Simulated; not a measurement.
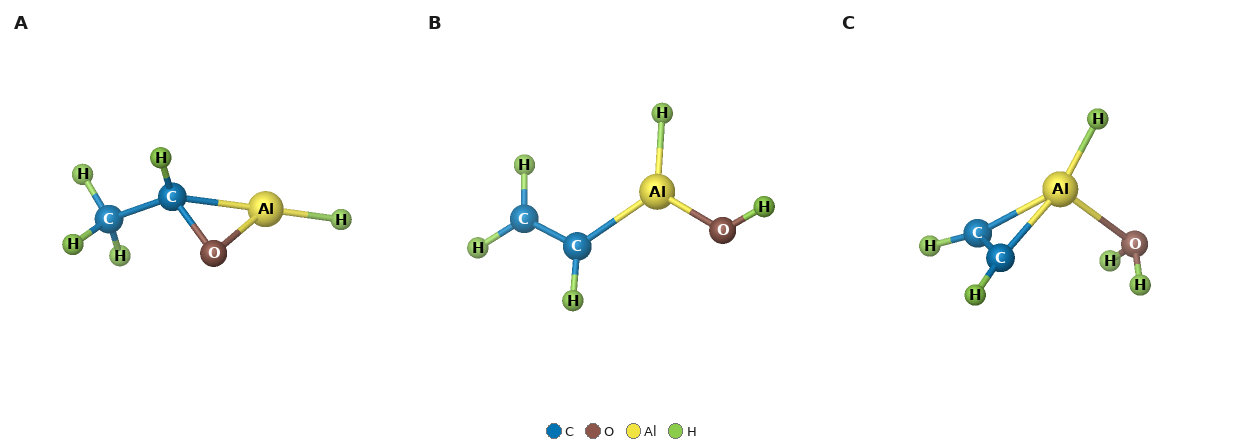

3 stationary structures of one formula. Geometries: PBE-D4/def2-SVP. Electronic energies: PBE-D4/def2-SVP, without zero-point energy. No frequency run is at hand to confirm each as a minimum. Each is one conformer, not always the lowest.

**Rank them by energy, lowest first.**

B is lowest; A lies 1.377 eV above it, C lies 2.201 eV above it.

Timing: 3 timed runs behind this (inputs of 9 atoms) took 9.5 to 40 s of wall time each, on 2 threads of Arm Neoverse V1 or Arm Neoverse V2. The hosts were shared with other jobs. The program was a development build.
